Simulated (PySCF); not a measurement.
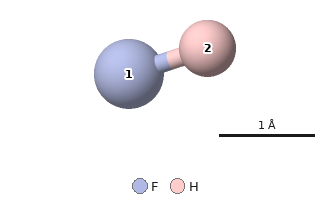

Figure 1. The input geometry (ball-and-stick view, seen at an oblique angle; atoms are numbered from 1 in the order of the input). Bond lengths as drawn: F–H 0.93 Å.

Run report: HF, geometry relaxation

HF (hydrogen fluoride), SMILES F, computed with PBE0-D3(BJ)/def2-SVP geometry optimisation, gas phase (PySCF 2.14.0).

The input:
```
{"job": {"xc": "PBE0", "basis": "def2-SVP", "d3": "d3bj", "grid": 1, "kind": "geom"}, "charge": 0, "multiplicity": 1}
F      0.468847    -0.005600    -0.005904
H     -0.463333     0.008136    -0.022394
```

The first line tells a small driver script what to run in PySCF; the rest is the geometry in Å.

Hardware: 1 CPU thread, shared host.

Launch command:
```bash
OMP_NUM_THREADS=1 python <driver script> task.json out
```

The program's output:
```
step   0  E = -100.25826600  max force = 0.013727
step   1  E = -100.25847851  max force = 0.001176
step   2  E = -100.25848107  max force = 0.000073
optimisation converged
```

Trajectory as extended XYZ (Å, eV, eV/Å), 3 frames, from step=0 to step=2:
```
2
Properties=species:S:1:pos:R:3:forces:R:3 step=0 energy=-2728.16638
F     0.4688   -0.0056   -0.0059   -0.7059   0.0092  -0.0111
H    -0.4633    0.0081   -0.0224    0.7059  -0.0092   0.0111
2
Properties=species:S:1:pos:R:3:forces:R:3 step=1 energy=-2728.17216
F     0.4467   -0.0754    0.0766    0.0605  -0.0128   0.0079
H    -0.4412    0.0779   -0.1049   -0.0605   0.0128  -0.0079
2
Properties=species:S:1:pos:R:3:forces:R:3 step=2 energy=-2728.17223
F     0.4474   -0.0765    0.0748   -0.0009  -0.0016  -0.0038
H    -0.4419    0.0790   -0.1031    0.0009   0.0016   0.0038
```

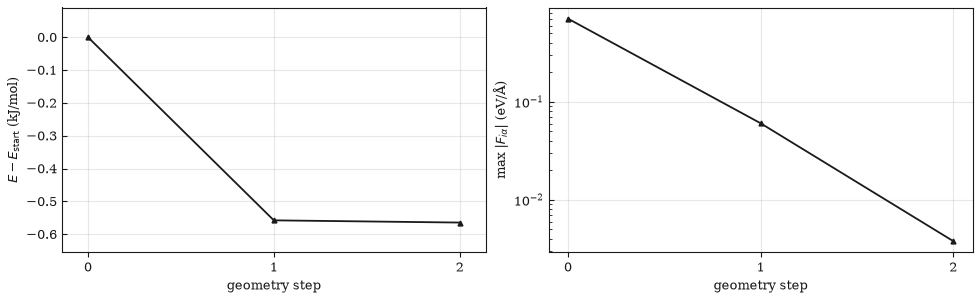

Figure 2. Progress of the relaxation, step by step (steps are counted from 0). The largest moves after the best rigid fit, 0.006 Å, are those of F1 and H2. By element the largest moves are F 0.006 Å, H 0.006 Å. Among the contacts that change: F1–H2 0.932 → 0.920 Å. After 2 geometry steps the energy has fallen by 0.56 kJ/mol. Largest force component: 0.71 eV/Å at the start, 0.0038 eV/Å at the end. (Atoms are counted from 1 in the order of the input.)

Results in brief:

| quantity | value |
| --- | --- |
| outcome | converged |
| total energy | −100.258481 hartree |
| dipole moment | 1.86 D |
| point group | Cinfv |
| wall time | 0.93 s |
| peak memory | 0.23 GiB |

Hardware: one thread of Arm Neoverse N1. The machine was shared with other jobs.
